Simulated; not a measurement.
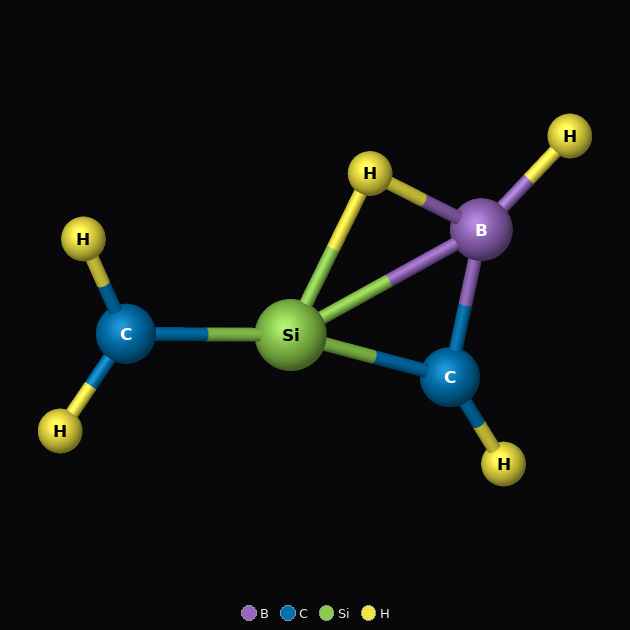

(Drawn from a calculation with the program.)

Rendered structure (ball-and-stick style).

Describe the molecule.

It has 9 atoms: 2 carbon, 5 hydrogen, 1 boron and 1 silicon (C₂H₅BSi). The point group is Cs. All atoms lie on one plane. Coordination, clear cases only: 1 C trigonal planar.

The run behind this (9 atoms in its input) needed 15 s of wall time on 2 threads of Arm Neoverse V2. The host was shared, and the program was a development build.
